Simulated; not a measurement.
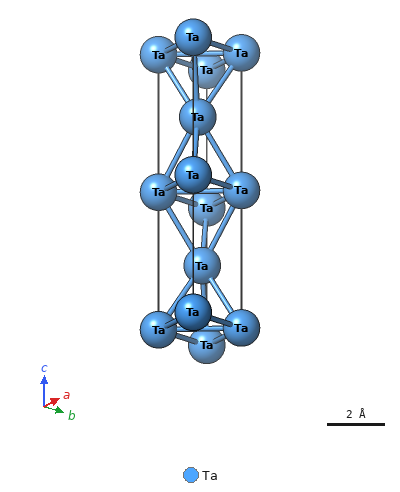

**Figure 1.** The structure as given in the input (ball-and-stick view of the cell of the calculation, seen at an oblique angle).

# Ta: single-point calculation

- system: Ta (P6₃/mmc, 4 atoms in the cell)
- method: DFT, r2SCAN, plane waves, PAW, no spin polarisation

The structure was built on a prototype by a generator; it need not be a known phase.

**The input**
```yaml
crystal:
  lattice:
    - [2.9346599987, 0.0, 0.0]
    - [-1.4673299993, 2.5414901103, 0.0]
    - [0.0, 0.0, 9.9561422945]
  atoms:
    - { symbol: Ta, position: [0.0, 0.0, 0.0] }
    - { symbol: Ta, position: [0.3333333333, 0.6666666667, 0.25] }
    - { symbol: Ta, position: [0.0, 0.0, 0.5] }
    - { symbol: Ta, position: [0.6666666667, 0.3333333333, 0.75] }
basis:
  ecutwfc: 500
kpoints:
  mp_grid: { grid: [18, 18, 5] }
hamiltonian:
  xc: r2scan
scf:
  occupations: { method: gaussian, width: 0.1 }
  initial_density: { chi_scale: 0.3 }
output:
  forces: true
  eigenvalues: true
  stress: true
```

Launch command:
```bash
dft run input.yaml --threads 1 --pin off --max-ram 2560MiB --backend cpu --events-out ev --progress --plain --runs-dir out
```

**Log**
```
Engine: dft, x86_64-unknown-linux-gnu
Pseudopotentials: kind: paw
Pseudopotential: Ta, paw, valence charge 13, recommended cutoff 500 eV (meta_gga), Ta.paw
Functional definition: r2SCAN
  parameter k0 = 0.174
  parameter k1 = 0.065
  parameter a1 = 4.9479
  exchange = r2scan_x(k0 = k0, k1 = k1, a1 = a1)
  correlation = r2scan_c
Crystal: 4 atoms, lattice volume = 74.257 Å³
Basis set: ecut = 500 eV, 1909 PW (Γ), exchange–correlation on 96×96×300 points (64 copies of the dense FFT grid, shifted against one another)
Bands: 32, of which v1, the nominal top of the filled ones, is band 26 counted from 1 (25 counted from 0)
Symmetry: 24 space group operations
Space group: P63/mmc (ITA 194), of the structure as read, at distance tolerance 4.2e-5 Å
k-points: 111 of 1620
Non-local potential: Ta, projectors of the file, l = 0: 3, l = 1: 2, l = 2: 2, l = 3: 1
PAW form: soft (Blöchl's): semilocal exchange-correlation on the pseudo side does not see the compensation charge
PAW frozen core: Ta, regenerated for the run's functional (the file was generated under x = pbe(κ = 0.804, μ = 0.2195149727645171), c = pbe(β = 0.06672455060314922))
PAW one-centre angular grid: Ta, 590 points (default); XC on 160 Gauss nodes
Initial density: superposition of atomic densities (chi_scale 0.3, normalization cell)
Initial wavefunctions: pseudopotential atomic-orbital guess
Functional: x = r2scan, c = r2scan; τ floored in thin density (d = 2e-4 eV/Å³)
iter 1 solved again at ethr=2.53e-3 eV; its pass at ethr=3.10e-3 eV (dr2=1.32e0 eV) is discarded
SCF iter   1: F=—  HF=-39776.149938 eV  |F-HF|=—  |Δ(HF+E_count)|=         —  Δρ=4.43e-2  dr2=1.32e0  dr2_τ=4.71e-2  ethr=2.53e-3  ⟨swp⟩=1.0  Hψ=18633  notcnv=0
preconditioner: auto → Kerker (q_TF=auto, 2.571 Å⁻¹)  [metal: Δε(μ)=0.005 eV  Ē_g=4.322 eV  σ=0.100 eV  W_gap=0.03  n_scr=26 (ndim 8)  ℏωp=19.3 eV  f_vac=0.000  D(μ)=3.45/eV (n_scr^D=38)]
SCF iter   2: F=—  HF=-39776.233536 eV  |F-HF|=—  |Δ(HF+E_count)|=   8.36e-2  Δρ=2.87e-2  dr2=5.17e-1  dr2_τ=2.62e-2  ethr=2.53e-3  ⟨swp⟩=3.0  Hψ=6559  notcnv=0
SCF iter   3: F=—  HF=-39776.236884 eV  |F-HF|=—  |Δ(HF+E_count)|=   3.35e-3  Δρ=3.12e-3  dr2=7.99e-3  dr2_τ=1.66e-3  ethr=9.95e-4  ⟨swp⟩=2.8  Hψ=6613  notcnv=0
SCF iter   4: F=—  HF=-39776.238942 eV  |F-HF|=—  |Δ(HF+E_count)|=   2.06e-3  Δρ=1.16e-3  dr2=2.55e-3  dr2_τ=4.07e-4  ethr=1.54e-5  ⟨swp⟩=2.3  Hψ=6522  notcnv=0  defer=2
SCF iter   5: F=—  HF=-39776.238859 eV  |F-HF|=—  |Δ(HF+E_count)|=   8.23e-5  Δρ=2.31e-4  dr2=2.21e-5  dr2_τ=4.93e-6  ethr=4.90e-6  ⟨swp⟩=2.0  Hψ=4075  notcnv=0  defer=2
SCF iter   6: F=—  HF=-39776.238885 eV  |F-HF|=—  |Δ(HF+E_count)|=   2.53e-5  Δρ=4.68e-5  dr2=9.42e-7  dr2_τ=1.69e-7  ethr=4.25e-8  ⟨swp⟩=2.9  Hψ=6912  notcnv=0  defer=2
SCF iter   7: F=-39776.238885 eV  HF=-39776.238885 eV  |F-HF|=5.71e-9  |Δ(HF+E_count)|=   6.38e-7  Δρ=6.97e-6  dr2=3.19e-8  dr2_τ=1.36e-8  ethr=1.92e-10  ⟨swp⟩=7.5  Hψ=16380  notcnv=0
SCF 1 converged in 7 iterations: F = -39776.238885 eV  dr2 = 3.19e-8
  greatest PAW one-centre occupation: 0.998 electrons in one spin orbital (limit 2), on the Ta atom at site 3 (counted from 0), in its partial waves of l = 0
SCF converged after 7 iterations
Free energy (F): -39776.238885 eV
Harris-Foulkes:  -39776.238885 eV  (|F-HF|=5.71e-9)
Internal energy: -39776.221289 eV  (E = F + TS)
E sigma→0 (E₀):  -39776.230087 eV
Entropy (-TS):   -0.017597 eV (-4.399 meV/atom)
Fermi energy:    18.312228 eV
--- Per-component energies (eV) ---
  E_band       = -498.655263
  E_kinetic    = 1464.773676
  E_local      = -2261.985762  (includes V_loc(G=0)·N_el)
  E_nonlocal   = 58.063025
  E_hartree    = 781.275321
  E_xc         = -816.460870
  E_vxc        = -886.196642  (∫ρ·V_xc dr)
  E_paw        = -33691.003471  (= ΣΔE_a)
  E_vpaw       = -480.415154  (= ΣTr[D̂ρ^β])
  E_aug_tail   = 0.000325  (compensation charges beyond the density's cutoff)
  E_vtau       = 44.556390  (kinetic-family band-sum trace: ∫τ·v_τ [+ j·A + Jᵃ·Aᵃ] dr)
  E_ewald      = -5307.858412
  E_core_change = -3.025121  (= ΣΔE_core)
  E_smearing   = -0.017597  (= −TS)
  E_closure    = -0.000000  (closes the sum)
  Σ components = -39776.238885   (vs F -39776.238885, Δ=0.00e0)
--- Forces (eV/Å), atoms counted from 1 ---
  atom   1  Ta     0.00000000     0.00000000    -0.00000000
  atom   2  Ta     0.00000000     0.00000000     0.00000000
  atom   3  Ta     0.00000000     0.00000000     0.00000000
  atom   4  Ta    -0.00000000    -0.00000000    -0.00000000
  max |Σ_I F_I| component: 9.25e-18 eV/Å
--- Stress (GPa, compression-positive) ---
        0.016480       0.000000      -0.000000
       -0.000000       0.016480      -0.000000
       -0.000000      -0.000000      -0.010867
  P = ⅓ Tr σ = 0.0074 GPa (0.074 kbar)
--- Band table (eV; the first three rows and the last of 111) ---
  k-point 0: bands = ["-51.1395", "-51.1208", "-51.0403", "-51.0213", "-17.4973", "-17.0316", "-16.9792", "-16.5370", "-16.5370", "-16.5068", "-16.5068", "-16.4797", "-16.4246", "-16.4246", "-16.3937", "-16.3937", "9.6784", "11.7338", "11.7717", "13.2855", "17.2895", "17.2969", "18.2852", "18.4277", "18.7657", "18.7657", "18.8397", "18.8397", "19.2892", "19.2892", "19.4057", "19.4057"]
  k-point 1: bands = ["-51.1380", "-51.1230", "-51.0381", "-51.0228", "-17.4740", "-17.1627", "-16.8449", "-16.5347", "-16.5347", "-16.5106", "-16.5106", "-16.5062", "-16.4207", "-16.4207", "-16.3960", "-16.3960", "9.7781", "11.1116", "12.3574", "13.2481", "17.2747", "17.4785", "18.2100", "18.2622", "18.7931", "18.7931", "18.8639", "18.8639", "19.2524", "19.2524", "19.3586", "19.3586"]
  k-point 2: bands = ["-51.1338", "-51.1281", "-51.0329", "-51.0271", "-17.4060", "-17.2990", "-16.7002", "-16.5828", "-16.5283", "-16.5283", "-16.5193", "-16.5193", "-16.4119", "-16.4119", "-16.4026", "-16.4026", "10.0694", "10.5283", "12.8261", "13.1129", "17.4795", "17.7467", "17.8656", "18.0165", "18.8595", "18.8595", "18.8987", "18.8987", "19.2031", "19.2031", "19.2563", "19.2563"]
  k-point 110: bands = ["-51.0306", "-51.0306", "-50.9501", "-50.9501", "-17.2965", "-17.2965", "-17.2309", "-17.1815", "-17.1815", "-17.1800", "-17.0515", "-17.0515", "-16.7759", "-16.7217", "-16.7154", "-16.7154", "15.4200", "15.4200", "15.8366", "15.9217", "16.0591", "16.0591", "16.2734", "16.2734", "17.6127", "17.6127", "17.6656", "17.7618", "19.9807", "19.9807", "21.1922", "21.1922"]
```

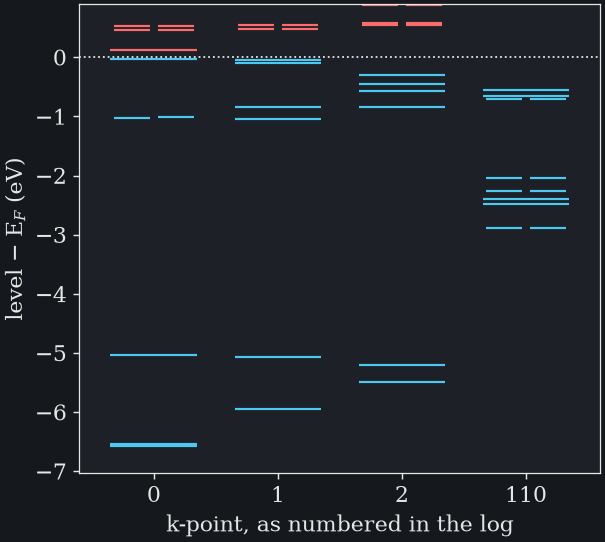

**Figure 2.** Kohn–Sham levels near the Fermi level (dotted) at the few k-points that the log prints; levels within 0.02 eV of each other stand side by side. The system is metallic on the full mesh.

**Summary**

| quantity | value |
| --- | --- |
| outcome | converged |
| space group (tolerance 0.01 Å) | P6₃/mmc (194) |
| electrons treated | 52 |
| free energy | −39776.2389 eV |
| Fermi energy | 18.312 eV |
| gap on the k-point mesh | none (metallic) |
| pressure | 0.01 GPa |
| largest force (length of the vector) | under 0.001 eV/Å |
| hardware | 1 thread of AMD EPYC (Zen 3), 189 GiB of memory available, shared host |
| wall time | 61 s |
| peak memory | 0.68 GiB |

Settings chosen away from the usual ones: scf.initial_density.chi_scale set to 0.3. Spin–orbit coupling is left out, which matters for Ta.
